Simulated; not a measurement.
## Dielectric response of AlAs (110) films

How well do thin zincblende AlAs (110) films screen a perpendicular field?

Calculated with an electronic-structure code; plane-wave DFT, PBE, built-in PAW, in the first sound run; inputs show where later runs differ.

### Step 1. The starting structure

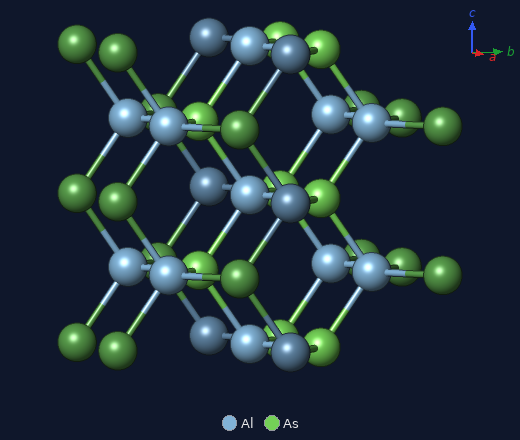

The starting structure, seen from the side, with the c axis up (aluminium light blue, arsenic green). Some periodic images of atoms are drawn too.

The cell holds 10 atoms: 5 Al and 5 As. Its edges and angles: a = 4.002 Å, b = 5.660 Å, c = 26.004 Å, α = 90.0°, β = 90.0°, γ = 90.0°. It derives from AlAs (zincblende AlAs). Vacuum lies along c.

### Step 2. Relaxing the film, 10 atoms, units 5

The structure is relaxed first, because levels and dipoles at a surface follow the positions of the outer atoms.

The input, input.yaml:

```yaml
crystal:
  lattice:
    - [4.00222438, 0.0, 0.0]
    - [0.0, 5.66, 0.0]
    - [0.0, 0.0, 26.004448763]
  atoms:
    - { symbol: Al, position: [0.5, 0.5, 0.3460946272] }
    - { symbol: As, position: [0.0, 0.75, 0.3460946272] }
    - { symbol: Al, position: [0.0, 0.0, 0.4230473136] }
    - { symbol: As, position: [0.5, 0.25, 0.4230473136] }
    - { symbol: Al, position: [0.5, 0.5, 0.5] }
    - { symbol: As, position: [0.0, 0.75, 0.5] }
    - { symbol: Al, position: [0.0, 0.0, 0.5769526864] }
    - { symbol: As, position: [0.5, 0.25, 0.5769526864] }
    - { symbol: Al, position: [0.5, 0.5, 0.6539053728] }
    - { symbol: As, position: [0.0, 0.75, 0.6539053728] }
kpoints:
  mp_grid: { grid: [8, 6, 1] }
hamiltonian:
  xc: pbe
scf:
  occupations: { method: fixed }
  convergence: { dr2_threshold: 1.0e-09 }
efield:
  axis: 3
  dipole_correction: true
  ramp_position: 0.97
  ramp_width: 0.06
relax:
  f_tol: 0.003
  max_steps: 100
output:
  write_potential: true
  write_density: true
  volumetric_format: npy
```

Command:

```console
$ dft run input.yaml --threads 16 --pin off --max-ram 32768MiB --backend cpu --events-out ev --progress --plain --runs-dir out
```

Numbers of over 12 decimals in the logs are rounded to 6 here.

Output:

```text
Engine: dft, aarch64-unknown-linux-gnu
Pseudopotentials: kind: paw
Pseudopotential: Al, paw, valence charge 3, recommended cutoff 420 eV (normal), Al.paw
Pseudopotential: As, paw, valence charge 15, recommended cutoff 420 eV (normal), As.paw
Functional definition: PBE
  parameter kappa = 0.804
  parameter beta = 0.066725
  exchange = pbe_x(kappa = kappa, mu = beta*pi^2/3)
  correlation = pbe_c(beta = beta)
Crystal: 10 atoms, lattice volume = 589.068 Å³
Basis set: ecut = 420 eV, 11581 PW (Γ), exchange–correlation on 54×80×360 points (8 copies of the dense FFT grid, shifted against one another)
Bands: 55, of which v1, the nominal top of the filled ones, is band 45 counted from 1 (44 counted from 0)
Symmetry: 2 space group operations
k-points: 20 of 48 (time reversal used)
Non-local potential: Al, projectors of the file, l = 0: 2, l = 1: 2, l = 2: 1
Non-local potential: As, projectors of the file, l = 0: 2, l = 1: 2, l = 2: 3, l = 3: 1
PAW form: soft (Blöchl's): semilocal exchange-correlation on the pseudo side does not see the compensation charge
PAW one-centre angular grid: Al, 110 points (default); XC on 64 Gauss nodes
PAW one-centre angular grid: As, 590 points (default); XC on 64 Gauss nodes
Initial density: superposition of atomic densities (neutral atoms: chi_scale 0, normalization atom), corrected by the library's trained network
Initial wavefunctions: pseudopotential atomic-orbital guess
Functional: x = pbe(κ = 0.804, μ = 0.219515), c = pbe(β = 0.066725)
SCF iter   1: F=—  HF=-26969.556516 eV  |F-HF|=—  |Δ(HF+E_count)|=         —  Δρ=1.76e-3  dr2=4.88e-2  ethr=1.77e-3  p=-0.000 e·Å  D=-5.09e-15 V/Å  ΔV_dip=0.00 eV  dr2_dipole=6.82e-11  V_vac-E_F(+/−)=4.76/4.76 eV  ⟨swp⟩=5.2  Hψ=3615  notcnv=0  defer=160
efield: sawtooth ramp at fractional position 0.9700 (set: `efield.ramp_position`, or a place that a band, a saddle search or an elastic batch's reference lends), width 0.0600; the density the first Hamiltonian is built on has a dipole p = -0.000 e·Å; the dipole correction subtracts the counter field D = -5.09e-15 V/Å, which shifts the + side's vacuum level by +0.00 eV against the − side's; the planar-averaged density in the ramp window peaks in size at 3.9e-6 e/Å³
preconditioner: auto → Resta (q_TF=auto, 1.995 Å⁻¹)  ε∞=2.6  [insulator: Δε(μ)=0.453 eV  Ē_g=7.742 eV  n_scr=84 (ndim 8)  ℏωp=9.7 eV  f_vac=0.556  ε∞_Penn≈2.6  vacuum switching on, ρ_ref=4.3e-3 e/Å³]
SCF iter   2: F=—  HF=-26969.549674 eV  |F-HF|=—  |Δ(HF+E_count)|=   6.84e-3  Δρ=8.23e-4  dr2=6.78e-3  ethr=5.42e-5  p=0.000 e·Å  D=1.26e-6 V/Å  ΔV_dip=-0.00 eV  dr2_dipole=9.67e-10  V_vac-E_F(+/−)=4.68/4.68 eV  ⟨swp⟩=3.1  Hψ=1709  notcnv=0  defer=160  κ⁻¹=1.0e0(r=1)
density mixer auto → broyden: gapped, with many states about μ (density of states about μ 0.55 of a free-electron gas's, 84 screened modes)
SCF iter   3: F=—  HF=-26969.550035 eV  |F-HF|=—  |Δ(HF+E_count)|=   3.61e-4  Δρ=3.82e-4  dr2=1.45e-3  ethr=7.54e-6  p=-0.000 e·Å  D=-4.76e-6 V/Å  ΔV_dip=0.00 eV  dr2_dipole=5.81e-9  V_vac-E_F(+/−)=4.67/4.67 eV  ⟨swp⟩=2.0  Hψ=1618  notcnv=0  defer=160  κ⁻¹=6.2e-2(r=2)
SCF iter   4: F=—  HF=-26969.550435 eV  |F-HF|=—  |Δ(HF+E_count)|=   4.00e-4  Δρ=1.01e-4  dr2=8.47e-5  ethr=1.61e-6  p=0.000 e·Å  D=1.39e-5 V/Å  ΔV_dip=-0.00 eV  dr2_dipole=5.64e-8  V_vac-E_F(+/−)=4.65/4.65 eV  ⟨swp⟩=2.0  Hψ=1367  notcnv=0  defer=160  κ⁻¹=3.7e-3(r=3)
SCF iter   5: F=—  HF=-26969.550484 eV  |F-HF|=—  |Δ(HF+E_count)|=   4.89e-5  Δρ=3.64e-5  dr2=1.07e-5  ethr=9.41e-8  p=-0.000 e·Å  D=-3.15e-5 V/Å  ΔV_dip=0.00 eV  dr2_dipole=2.81e-7  V_vac-E_F(+/−)=4.65/4.65 eV  ⟨swp⟩=2.0  Hψ=1380  notcnv=0  defer=150  κ⁻¹=1.1e-3(r=4)
SCF iter   6: F=—  HF=-26969.550496 eV  |F-HF|=—  |Δ(HF+E_count)|=   1.21e-5  Δρ=1.62e-5  dr2=3.41e-6  ethr=1.19e-8  p=0.000 e·Å  D=5.50e-5 V/Å  ΔV_dip=-0.00 eV  dr2_dipole=8.55e-7  V_vac-E_F(+/−)=4.65/4.66 eV  ⟨swp⟩=2.0  Hψ=1429  notcnv=0  defer=128  κ⁻¹=2.9e-4(r=5)
SCF iter   7: F=—  HF=-26969.550514 eV  |F-HF|=—  |Δ(HF+E_count)|=   1.77e-5  Δρ=9.78e-6  dr2=1.28e-6  ethr=3.79e-9  p=-0.000 e·Å  D=-3.61e-5 V/Å  ΔV_dip=0.00 eV  dr2_dipole=3.62e-7  V_vac-E_F(+/−)=4.65/4.65 eV  ⟨swp⟩=2.0  Hψ=1247  notcnv=0  defer=115  κ⁻¹=5.8e-5(r=6)
SCF iter   8: F=—  HF=-26969.550515 eV  |F-HF|=—  |Δ(HF+E_count)|=   7.67e-7  Δρ=4.53e-6  dr2=1.65e-7  ethr=1.42e-9  p=0.000 e·Å  D=5.84e-6 V/Å  ΔV_dip=-0.00 eV  dr2_dipole=9.40e-9  V_vac-E_F(+/−)=4.65/4.65 eV  ⟨swp⟩=2.0  Hψ=1308  notcnv=0  defer=116  κ⁻¹=8.7e-6(r=7)
SCF iter   9: F=—  HF=-26969.550515 eV  |F-HF|=—  |Δ(HF+E_count)|=   2.39e-7  Δρ=1.26e-6  dr2=1.31e-8  ethr=1.84e-10  p=-0.000 e·Å  D=-5.37e-8 V/Å  ΔV_dip=0.00 eV  dr2_dipole=1.52e-12  V_vac-E_F(+/−)=4.65/4.65 eV  ⟨swp⟩=2.0  Hψ=1408  notcnv=0  defer=116  κ⁻¹=4.4e-7(r=8)
SCF iter  10: F=—  HF=-26969.550515 eV  |F-HF|=—  |Δ(HF+E_count)|=   1.53e-8  Δρ=4.30e-7  dr2=1.14e-9  ethr=1.46e-11  p=0.000 e·Å  D=1.28e-8 V/Å  ΔV_dip=-0.00 eV  dr2_dipole=1.42e-13  V_vac-E_F(+/−)=4.65/4.65 eV  ⟨swp⟩=2.8  Hψ=1896  notcnv=0  defer=116  κ⁻¹=8.8e-7(r=8)
SCF iter  11: F=-26969.550515 eV  HF=-26969.550515 eV  |F-HF|=4.58e-10  |Δ(HF+E_count)|=   3.05e-9  Δρ=1.49e-7  dr2=1.54e-10  ethr=1.11e-12  p=-0.000 e·Å  D=-1.53e-8 V/Å  ΔV_dip=0.00 eV  dr2_dipole=5.64e-14  V_vac-E_F(+/−)=4.65/4.65 eV  ⟨swp⟩=7.8  Hψ=5562  notcnv=0
SCF 1 converged in 11 iterations: F = -26969.550515 eV  dr2 = 1.54e-10
  greatest PAW one-centre occupation: 0.999 electrons in one spin orbital (limit 2), on the As atom at site 1 (counted from 0), in its partial waves of l = 2
relax step   1: F+E_penalty+E_count = -26969.55051478 eV  Δ(F+E_penalty+E_count) = +0.000e0 eV  max|allowed force component| = 1.425e0 eV/Å  Δτ_max = 0.0000 Å  (11 SCF iters, accepted)
Initial density: handed on by an earlier stage of this run
Initial wavefunctions: those handed on with the density
iter 1 solved again at ethr=1.29e-4 eV; its pass at ethr=3.10e-3 eV (dr2=1.16e-1 eV) is discarded
SCF iter   1: F=—  HF=-26970.550868 eV  |F-HF|=—  |Δ(HF+E_count)|=         —  Δρ=3.83e-3  dr2=1.15e-1  ethr=1.29e-4  p=-0.000 e·Å  D=-1.53e-8 V/Å  ΔV_dip=0.00 eV  dr2_dipole=1.25e-12  V_vac-E_F(+/−)=4.97/4.97 eV  ⟨swp⟩=1.8  Hψ=3909  notcnv=0  defer=158
[...]
SCF 3 converged in 11 iterations: F = -26970.970026 eV  dr2 = 2.54e-10
relax step   3: F+E_penalty+E_count = -26970.97002576 eV  Δ(F+E_penalty+E_count) = -4.240e-1 eV  max|allowed force component| = 2.910e-1 eV/Å  Δτ_max = 0.1988 Å  (11 SCF iters, accepted)
[...]
relax step   4: F+E_penalty+E_count = -26971.02749943 eV  Δ(F+E_penalty+E_count) = -5.747e-2 eV  max|allowed force component| = 7.321e-2 eV/Å  Δτ_max = 0.1197 Å  (10 SCF iters, accepted)
[...]
relax step   5: F+E_penalty+E_count = -26971.02907104 eV  Δ(F+E_penalty+E_count) = -1.572e-3 eV  max|allowed force component| = 3.609e-2 eV/Å  Δτ_max = 0.0142 Å  (8 SCF iters, accepted)
[...]
relax step   6: F+E_penalty+E_count = -26971.02937272 eV  Δ(F+E_penalty+E_count) = -3.017e-4 eV  max|allowed force component| = 1.279e-2 eV/Å  Δτ_max = 0.0056 Å  (8 SCF iters, accepted)
SCF iter   1: F=—  HF=-26971.029371 eV  |F-HF|=—  |Δ(HF+E_count)|=         —  Δρ=2.81e-5  dr2=6.95e-6  ethr=4.91e-8  p=-0.000 e·Å  D=-1.67e-7 V/Å  ΔV_dip=0.00 eV  dr2_dipole=4.57e-12  V_vac-E_F(+/−)=5.22/5.22 eV  ⟨swp⟩=2.0  Hψ=1860  notcnv=0  defer=160
efield: sawtooth ramp at fractional position 0.9700 (set: `efield.ramp_position`, or a place that a band, a saddle search or an elastic batch's reference lends), width 0.0600; the density the first Hamiltonian is built on has a dipole p = -0.000 e·Å; the dipole correction subtracts the counter field D = -1.67e-7 V/Å, which shifts the + side's vacuum level by +0.00 eV against the − side's; the planar-averaged density in the ramp window peaks in size at 1.5e-7 e/Å³
preconditioner: auto → Resta (q_TF=auto, 1.995 Å⁻¹)  ε∞=2.5  [insulator: Δε(μ)=0.726 eV  Ē_g=7.853 eV  n_scr=84 (ndim 8)  ℏωp=9.7 eV  f_vac=0.565  ε∞_Penn≈2.5  vacuum switching on, ρ_ref=4.5e-3 e/Å³]
SCF iter   2: F=—  HF=-26971.029386 eV  |F-HF|=—  |Δ(HF+E_count)|=   1.47e-5  Δρ=1.36e-5  dr2=9.57e-7  ethr=7.72e-9  p=0.000 e·Å  D=1.74e-7 V/Å  ΔV_dip=-0.00 eV  dr2_dipole=5.09e-12  V_vac-E_F(+/−)=5.22/5.22 eV  ⟨swp⟩=2.0  Hψ=1458  notcnv=0  defer=67  κ⁻¹=1.0e0(r=1)
density mixer auto → broyden: gapped, where msr1 would fit the directions that read negative (density of states about μ 0.15 of a free-electron gas's, 84 screened modes)
SCF iter   3: F=—  HF=-26971.029385 eV  |F-HF|=—  |Δ(HF+E_count)|=   5.57e-8  Δρ=5.07e-6  dr2=1.22e-7  ethr=1.06e-9  p=-0.000 e·Å  D=-3.09e-7 V/Å  ΔV_dip=0.00 eV  dr2_dipole=1.59e-11  V_vac-E_F(+/−)=5.22/5.22 eV  ⟨swp⟩=2.0  Hψ=1333  notcnv=0  defer=67  κ⁻¹=7.8e-2(r=2)
SCF iter   4: F=—  HF=-26971.029385 eV  |F-HF|=—  |Δ(HF+E_count)|=   1.16e-8  Δρ=2.01e-6  dr2=2.53e-8  ethr=1.35e-10  p=0.000 e·Å  D=4.13e-7 V/Å  ΔV_dip=-0.00 eV  dr2_dipole=2.77e-11  V_vac-E_F(+/−)=5.22/5.22 eV  ⟨swp⟩=2.0  Hψ=1329  notcnv=0  defer=67  κ⁻¹=1.9e-2(r=3)
SCF iter   5: F=—  HF=-26971.029385 eV  |F-HF|=—  |Δ(HF+E_count)|=   3.60e-9  Δρ=5.09e-7  dr2=1.89e-9  ethr=2.81e-11  p=-0.000 e·Å  D=-3.43e-7 V/Å  ΔV_dip=0.00 eV  dr2_dipole=1.95e-11  V_vac-E_F(+/−)=5.22/5.22 eV  ⟨swp⟩=2.0  Hψ=1359  notcnv=0  defer=67  κ⁻¹=8.8e-4(r=4)
SCF iter   6: F=-26971.029385 eV  HF=-26971.029385 eV  |F-HF|=2.18e-11  |Δ(HF+E_count)|=  7.82e-10  Δρ=1.64e-7  dr2=2.53e-10  ethr=1.11e-12  p=0.000 e·Å  D=5.79e-7 V/Å  ΔV_dip=-0.00 eV  dr2_dipole=5.30e-11  V_vac-E_F(+/−)=5.22/5.22 eV  ⟨swp⟩=7.7  Hψ=5628  notcnv=0
SCF 7 converged in 6 iterations: F = -26971.029385 eV  dr2 = 2.53e-10
relax step   7: F+E_penalty+E_count = -26971.02938546 eV  Δ(F+E_penalty+E_count) = -1.274e-5 eV  max|allowed force component| = 1.562e-3 eV/Å  Δτ_max = 0.0015 Å  (6 SCF iters, accepted)
NSCF: frozen V_eff on 20 k-points
the band table was solved once a step of the walk had ended and its energy, with any forces and stress, was formed, with the checks that follow a solve (6228 applications of the Hamiltonian). They found nothing against the state; the energy, forces and stress were not computed again (output.eigenvalues in the input reference)
WARN: The output density's exchange-correlation potential varies sharply where the density is thin. Do not read a vacuum level from v_tot or v_xc, or from such a field of the output density. On a cell that repeats whose density bears no net charge and no dipole along the vacuum's axis use v_es (v_loc + v_h of the components); under efield.dipole_correction with no amplitude use v_es + v_field, which holds any externa [...]
SCF converged after 6 iterations
Stability not checked: this state was not tested for a lower state beside it, because the mixer in use, unlike msr1, does not test its closes by its own steps (another_mixer; see scf.mixing.algorithm and scf.lower_state_search)
Free energy (F): -26971.029385 eV
Harris-Foulkes:  -26971.029385 eV  (|F-HF|=2.18e-11)
Internal energy: -26971.029385 eV  (E = F + TS)
E sigma→0 (E₀):  -26971.029385 eV
Fermi energy:    -0.730066 eV
Dipole field:    D = -0.000005 V/Å  (p = -0.000017 e·Å, saw-weighted, corrected)
Work function:   Φ+ = 5.2237 eV   Φ− = 5.2236 eV
Levels:          The Fermi level and band energies are counted from a zero that moves with the ramp; work functions are not
--- Per-component energies (eV) ---
  E_band       = -1959.944671
  E_kinetic    = 625.110032
  E_local      = -61994.167725  (includes V_loc(G=0)·N_el)
  E_nonlocal   = -3300.455314
  E_hartree    = 31052.672688
  E_xc         = -591.313997
  E_vxc        = -536.303783  (∫ρ·V_xc dr)
  E_paw        = -11513.473063  (= ΣΔE_a)
  E_vpaw       = 1140.526496  (= ΣTr[D̂ρ^β])
  E_aug_tail   = 0.000030  (compensation charges beyond the density's cutoff)
  E_efield     = 0.000000  (sawtooth field / dipole correction)
  E_vefield    = 0.000000  (∫n·V_field dr)
  E_ewald      = 18750.597963
  E_smearing   = -0.000000  (= −TS)
  E_closure    = -0.000000  (closes the sum)
  Σ components = -26971.029385   (vs F -26971.029385, Δ=0.00e0)
--- Forces (eV/Å), atoms counted from 1 ---
  atom   1  Al     0.00000000    -0.00026396    -0.00004743
  atom   2  As     0.00000000     0.00002925     0.00051584
  atom   3  Al     0.00000000     0.00033756    -0.00060142
  atom   4  As     0.00000000     0.00046539    -0.00002838
  atom   5  Al     0.00000000    -0.00156204    -0.00000319
  atom   6  As     0.00000000     0.00042558     0.00000581
  atom   7  Al     0.00000000     0.00033622     0.00059553
  atom   8  As     0.00000000     0.00046684     0.00003533
  atom   9  Al     0.00000000    -0.00026677     0.00004570
  atom  10  As     0.00000000     0.00002837    -0.00051312
  max |Σ_I F_I| component: 4.67e-6 eV/Å
--- Band table (eV; the first three rows and the last of 20) ---
  k-point 0: bands = [... 41 lower, -1.2959, -1.1531, -1.0252, -0.7301, 0.8541, 1.0940, 1.4513, 1.8966, ... 6 higher]
  k-point 1: bands = [... 41 lower, -1.3898, -1.1285, -1.1082, -0.9221, 0.9551, 1.4995, 1.5151, 1.9287, ... 6 higher]
  k-point 2: bands = [... 41 lower, -1.3835, -1.3498, -1.3283, -1.1157, 1.1757, 1.5063, 1.7427, 1.8664, ... 6 higher]
  k-point 19: bands = [... 41 lower, -2.2585, -1.8687, -1.2789, -1.2783, 0.8073, 1.6677, 2.0974, 2.5038, ... 6 higher]
--- Relaxed structure (7 steps of the walk, 7 accepted, 0 SCFs on fresh bases) ---
  F+E_penalty+E_count = -26971.02938546 eV   max|allowed force component| = 1.562e-3 eV/Å
  atoms:
    - { symbol: Al, position: [0.5, 0.555759, 0.361700] }
    - { symbol: As, position: [0.0, 0.763778, 0.334032] }
    - { symbol: Al, position: [0.0, -0.028554, 0.418284] }
    - { symbol: As, position: [0.5, 0.226715, 0.421922] }
    - { symbol: Al, position: [0.5, 0.478274, 0.500000] }
    - { symbol: As, position: [0.0, 0.736329, 0.500000] }
    - { symbol: Al, position: [0.0, -0.028554, 0.581716] }
    - { symbol: As, position: [0.5, 0.226715, 0.578078] }
    - { symbol: Al, position: [0.5, 0.555759, 0.638300] }
    - { symbol: As, position: [0.0, 0.763778, 0.665968] }
```

Elapsed: 27 s, on 16 threads of Arm Neoverse V2, shared host; peak memory 2.6 GiB; 6.5 min of CPU time.

Relaxation path:

| step | energy less that of the first step (eV) | largest force component (eV/Å) |
| --- | --- | --- |
| 1 | 0.0000 | 1.4249 |
| 2 | -0.9955 | 0.8402 |
| 3 | -1.4195 | 0.2910 |
| 4 | -1.4770 | 0.0732 |
| 5 | -1.4786 | 0.0361 |
| 6 | -1.4789 | 0.0128 |
| 7 | -1.4789 | 0.0016 |

The run keeps the 2 symmetry operations that it works with, so distortions that break them were not tested.

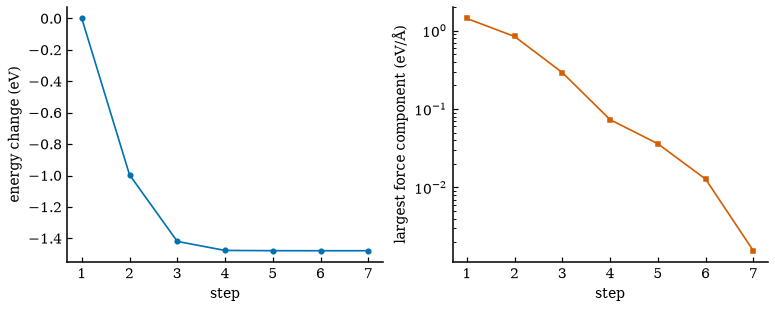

Energy and largest force along the relaxation.

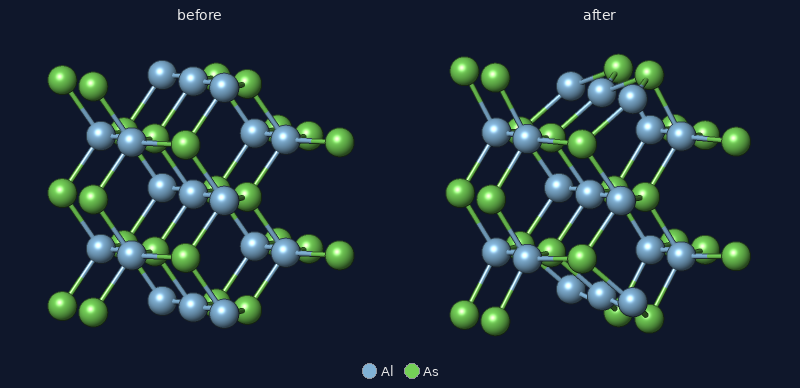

The structure before and after the relaxation, drawn at the same scale.

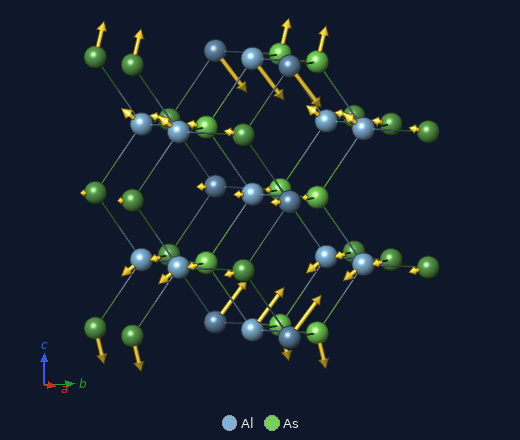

Displacements in the relaxation, exaggerated; the longest in the cell stands for 0.51 Å. Some periodic images of atoms are drawn too.

The atoms that moved most (Å):

| atom | dx | dy | dz | length |
| --- | --- | --- | --- | --- |
| Al1 | 0.000 | 0.316 | 0.406 | 0.514 |
| Al9 | 0.000 | 0.316 | -0.406 | 0.514 |
| As2 | 0.000 | 0.078 | -0.314 | 0.323 |
| As10 | 0.000 | 0.078 | 0.314 | 0.323 |
| Al7 | 0.000 | -0.162 | 0.124 | 0.204 |
| Al3 | 0.000 | -0.162 | -0.124 | 0.204 |
| As8 | 0.000 | -0.132 | 0.029 | 0.135 |
| As4 | 0.000 | -0.132 | -0.029 | 0.135 |

This step gave:

```yaml
gap_on_the_k_mesh: 0.7261 eV
dipole_along_the_normal: -1.67e-5 e·Å
ionisation_energy_upper_face: 5.224 eV
electron_affinity_upper_face: 4.498 eV
```

Running mean over 2.001 Å of the planar mean; the ramp of the sawtooth is left out. The electron's electrostatic potential energy less the highest filled level by z:

| z (Å) | electron's electrostatic potential energy less the highest filled level (eV) |
| --- | --- |
| 4 | 5.22 |
| 6 | 5.18 |
| 8 | 2.18 |
| 10 | -1.81 |
| 12 | -1.08 |
| 14 | -1.08 |
| 16 | -1.81 |
| 18 | 2.17 |
| 20 | 5.18 |
| 22 | 5.22 |

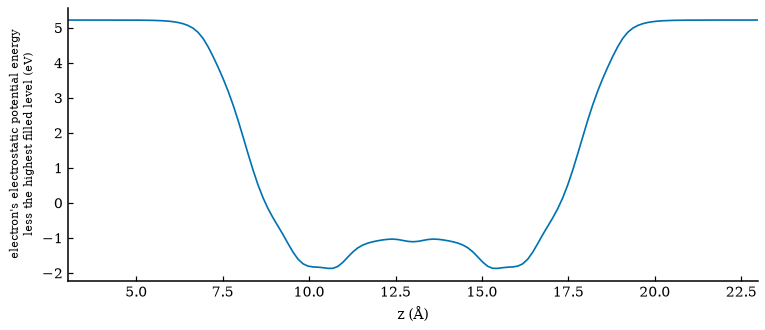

Electron's electrostatic potential energy less the highest filled level against z.

The relaxation took 7 steps and lowered the energy by 1.5 eV; the largest force on the free atoms ends at 0.0016 eV/Å.

The gap is 0.73 eV, with the valence edge 5.22 eV and the conduction edge 4.50 eV under the upper vacuum level.

(Continued in part 2 of 7.)

[Logs are printed without paths, hosts, clocks, repeated set-up lines and the standing remarks that a program may print on its own settings, such as how far it seeks lower states.]

[Hosts, paths, dates, database ids (printed as entryN), source tags and the programs' standing remarks are cut or masked in the printed files.]

[Maps of the electrostatic potential energy from the program leave out the sawtooth potential of an applied field or a dipole correction, so their vacuum need not be flat; planar profiles and work functions include it.]
